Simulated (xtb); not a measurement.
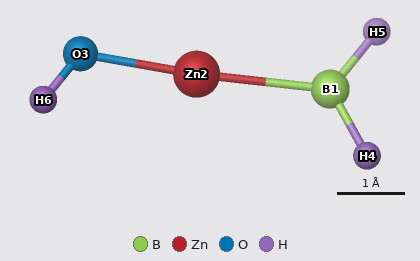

**Figure 1.** The input geometry (ball-and-stick view, seen at a tilt; atoms are numbered from 1 in the order of the input). Sticks mark near contacts. Bond lengths as drawn: B–H 1.20 Å, B–Zn 2.04 Å, H–O 0.96 Å and O–Zn 1.78 Å.

## Run report: ZnBH3O, energy and gradient calculation

ZnBH3O, multiplicity 3, SMILES [BH2][Zn][OH], computed with GFN2-xTB (xtb 6.7.1).

The geometry is that of the parent species in another charge or spin state. The geometry comes from this level: PBE0-D4/def2-TZVP.

## The input (in.coord)
```
$coord angs
    -1.1056000     0.4094000    -0.9065000  B
     0.4211000    -0.0265000     0.3684000  Zn
     1.7654000    -0.2898000     1.5100000  O
    -1.6639000    -0.4372000    -1.5430000  H
    -1.4985000     1.5292000    -1.0648000  H
     2.0814000    -1.1851000     1.6360000  H
$end
```

Hardware: 1 thread of Intel Xeon @ 2.50GHz (Skylake/Cascade Lake), 176 GiB of memory available, shared host.

Launched with:
```bash
xtb in.coord --gfn 2 --grad -u 2 | tee in.out
```

## What the program printed
```
* xtb version 6.7.1
   ID    Z sym.   atoms
    1    5 B      1
    2   30 Zn     2
    3    8 O      3
    4    1 H      4-6

           -------------------------------------------------
          |                Calculation Setup                |
           -------------------------------------------------

          program call               : xtb in.coord --gfn 2 --grad -u 2
          coordinate file            : in.coord
          omp threads                :                     1

           -------------------------------------------------
          |                 G F N 2 - x T B                 |
           -------------------------------------------------

      * Hamiltonian:
        H0-scaling (s, p, d)           1.850000    2.230000    2.230000
        zeta-weighting                 0.500000
      * Dispersion:
        s8                             2.700000
        a1                             0.520000
        a2                             5.000000
        s9                             5.000000
      * Repulsion:
        kExp                           1.500000    1.000000
        rExp                           1.000000
      * Coulomb:
        alpha                          2.000000
        third order                    shell-resolved
        anisotropic                    true
        a3                             3.000000
        a5                             4.000000
        cn-shift                       1.200000
        cn-exp                         4.000000
        max-rad                        5.000000

          ...................................................
          :                      SETUP                      :
          :.................................................:
          :  # basis functions                  15          :
          :  # atomic orbitals                  15          :
          :  # shells                            9          :
          :  # electrons                        14          :
          :  max. iterations                   250          :
          :  Hamiltonian                  GFN2-xTB          :
          :  restarted?                      false          :
          :  GBSA solvation                  false          :
          :  PC potential                    false          :
          :  electronic temp.          300.0000000     K    :
          :  accuracy                    1.0000000          :
          :  -> integral cutoff          0.2500000E+02      :
          :  -> integral neglect         0.1000000E-07      :
          :  -> SCF convergence          0.1000000E-05 Eh   :
          :  -> wf. convergence          0.1000000E-03 e    :
          :  Broyden damping             0.4000000          :
          :  net charge                          0          :
          :  unpaired electrons                  2          :
          ...................................................

 iter      E             dE          RMSdq      gap      omega  full diag
   1     -6.9017177 -0.690172E+01  0.190E+01    2.06       0.0  T
   2     -6.9593573 -0.576397E-01  0.877E+00    6.33       1.0  T
   3     -6.9565818  0.277552E-02  0.719E+00    2.70       1.0  T
   4     -7.1811543 -0.224572E+00  0.385E+00    4.39       1.0  T
   5     -7.2445731 -0.634189E-01  0.239E+00    3.54       1.0  T
   6     -7.2588239 -0.142507E-01  0.189E+00    3.43       1.0  T
   7     -7.2658020 -0.697815E-02  0.694E-01    3.15       1.0  T
   8     -7.2674551 -0.165310E-02  0.187E-01    3.13       1.0  T
   9     -7.2674623 -0.724012E-05  0.136E-01    3.13       1.0  T
  10     -7.2674756 -0.132770E-04  0.199E-02    3.14       2.1  T
  11     -7.2674758 -0.193768E-06  0.182E-02    3.14       2.2  T
  12     -7.2674760 -0.157643E-06  0.161E-03    3.14      25.4  T
  13     -7.2674760  0.443284E-08  0.168E-03    3.14      24.3  T
  14     -7.2674760 -0.916728E-08  0.251E-04    3.14     162.7  T
  15     -7.2674760  0.360912E-09  0.428E-04    3.14      95.3  T

   *** convergence criteria satisfied after 15 iterations ***

         #    Occupation            Energy/Eh            Energy/eV
      -------------------------------------------------------------
         1        2.0000           -0.6718218             -18.2812
         2        2.0000           -0.5541796             -15.0800
         3        2.0000           -0.4943207             -13.4512
         4        2.0000           -0.4670579             -12.7093
         5        2.0000           -0.4508506             -12.2683
         6        2.0000           -0.4106396             -11.1741
         7        1.0000           -0.3833419             -10.4313
         8        1.0000           -0.2523964              -6.8681 (HOMO)
         9                         -0.1369528              -3.7267 (LUMO)
        10                         -0.0744788              -2.0267
        11                         -0.0526318              -1.4322
        12                          0.1673502               4.5538
        13                          0.2999424               8.1618
       ...                                ...                  ...
        15                          0.8671841              23.5973
      -------------------------------------------------------------
                  HL-Gap            0.1154437 Eh            3.1414 eV
             Fermi-level           -0.2958327 Eh           -8.0500 eV

 transition dipole moment (au) for excitation:           7           8
     X       Y       Z
   0.2523   0.0482  -0.2854  total (au/Debye):    0.384   0.976
 dE (eV)             :    3.563
 oscillator strength :  0.18204E-01

 SCC (total)                   0 d,  0 h,  0 min,  0.005 sec
 SCC setup                      ...        0 min,  0.000 sec (  1.335%)
 Dispersion                     ...        0 min,  0.000 sec (  0.490%)
 classical contributions        ...        0 min,  0.000 sec (  0.245%)
 integral evaluation            ...        0 min,  0.000 sec (  5.764%)
 iterations                     ...        0 min,  0.003 sec ( 55.635%)
 molecular gradient             ...        0 min,  0.001 sec ( 21.915%)
 printout                       ...        0 min,  0.001 sec ( 14.280%)

         :::::::::::::::::::::::::::::::::::::::::::::::::::::
         ::                     SUMMARY                     ::
         :::::::::::::::::::::::::::::::::::::::::::::::::::::
         :: total energy              -7.226637109347 Eh    ::
         :: gradient norm              0.038572349249 Eh/a0 ::
         :: HOMO-LUMO gap              3.141382073725 eV    ::
         ::.................................................::
         :: SCC energy                -7.267476185780 Eh    ::
         :: -> isotropic ES            0.092400767039 Eh    ::
         :: -> anisotropic ES          0.002611094441 Eh    ::
         :: -> anisotropic XC          0.001380305942 Eh    ::
         :: -> dispersion             -0.001779216332 Eh    ::
         :: repulsion energy           0.040839076433 Eh    ::
         :: add. restraining           0.000000000000 Eh    ::
         :: total charge              -0.000000000000 e     ::
         :::::::::::::::::::::::::::::::::::::::::::::::::::::

           -------------------------------------------------
          |                Property Printout                |
           -------------------------------------------------

    * Orbital Energies and Occupations

         #    Occupation            Energy/Eh            Energy/eV
      -------------------------------------------------------------
         1        2.0000           -0.6718218             -18.2812
         2        2.0000           -0.5541796             -15.0800
         3        2.0000           -0.4943207             -13.4512
         4        2.0000           -0.4670579             -12.7093
         5        2.0000           -0.4508506             -12.2683
         6        2.0000           -0.4106396             -11.1741
         7        1.0000           -0.3833419             -10.4313
         8        1.0000           -0.2523964              -6.8681 (HOMO)
         9                         -0.1369528              -3.7267 (LUMO)
        10                         -0.0744788              -2.0267
        11                         -0.0526318              -1.4322
        12                          0.1673502               4.5538
        13                          0.2999424               8.1618
        14                          0.3402461               9.2586
        15                          0.8671841              23.5973
      -------------------------------------------------------------
                  HL-Gap            0.1154437 Eh            3.1414 eV
             Fermi-level           -0.2958327 Eh           -8.0500 eV

     #   Z          covCN         q      C6AA      α(0)
     1   5 B        2.754     0.076    20.239     7.528
     2  30 Zn       1.634     0.273   121.921    21.569
     3   8 O        1.539    -0.524    23.493     6.539
     4   1 H        0.928    -0.068     4.566     3.341
     5   1 H        0.928    -0.059     4.326     3.252
     6   1 H        0.807     0.302     0.713     1.326

 Mol. C6AA /au·bohr⁶  :        636.042956
 Mol. C8AA /au·bohr⁸  :      26893.793129
 Mol. α(0) /au        :         43.556358

Wiberg/Mayer (AO) data.
largest (>0.10) Wiberg bond orders for each atom

 ---------------------------------------------------------------------------
     #   Z sym  total        # sym  WBO       # sym  WBO       # sym  WBO
 ---------------------------------------------------------------------------
     1   5 B    2.611 --     4 H    0.919     5 H    0.901     2 Zn   0.670
                             3 O    0.119
     2  30 Zn   1.723 --     3 O    0.928     1 B    0.670
     3   8 O    1.979 --     2 Zn   0.928     6 H    0.886     1 B    0.119
     4   1 H    0.994 --     1 B    0.919
     5   1 H    0.994 --     1 B    0.901
     6   1 H    0.909 --     3 O    0.886
 ---------------------------------------------------------------------------

Topologies differ in total number of bonds
Writing topology from bond orders to xtbtopo.mol

molecular dipole:
                 x           y           z       tot (Debye)
 q only:       -0.116      -0.461      -0.181
   full:        0.266      -0.697       0.116       1.920
molecular quadrupole (traceless):
                xx          xy          yy          xz          yz          zz
 q only:       -1.308      -2.299       2.681      -2.772      -1.808      -1.373
  q+dip:       -1.816      -3.035       3.875      -2.855      -2.162      -2.059
   full:       -2.480      -2.882       4.845      -4.056      -1.984      -2.365

           -------------------------------------------------
          | TOTAL ENERGY               -7.226637109347 Eh   |
          | GRADIENT NORM               0.038572349249 Eh/α |
          | HOMO-LUMO GAP               3.141382073725 eV   |
           -------------------------------------------------

------------------------------------------------------------------------
------------------------------------------------------------------------
 total:
 *  cpu-time:     0 d,  0 h,  0 min,  0.015 sec
 * ratio c/w:     1.000 speedup
 SCF:
 *  cpu-time:     0 d,  0 h,  0 min,  0.005 sec
 * ratio c/w:     1.000 speedup
```

## Standard error
```
normal termination of xtb
```

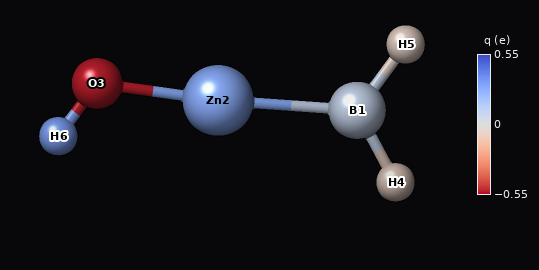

**Figure 2.** Mulliken charges, as the colour of each atom (ball-and-stick view, seen on its broad side; atoms are numbered from 1 in the order of the input). By element: B +0.08, Zn +0.27, O −0.52 and H −0.07 to +0.30 e.

## Key numbers

| quantity | value |
| --- | --- |
| outcome | converged |
| electrons treated | 14 |
| total energy | −7.226637 hartree |
| dispersion energy | −0.001779 hartree |
| basis functions | 15 |
| largest force | 1.422 eV/Å |
| dipole moment | 1.92 D |
| peak memory | 0.069 GiB |
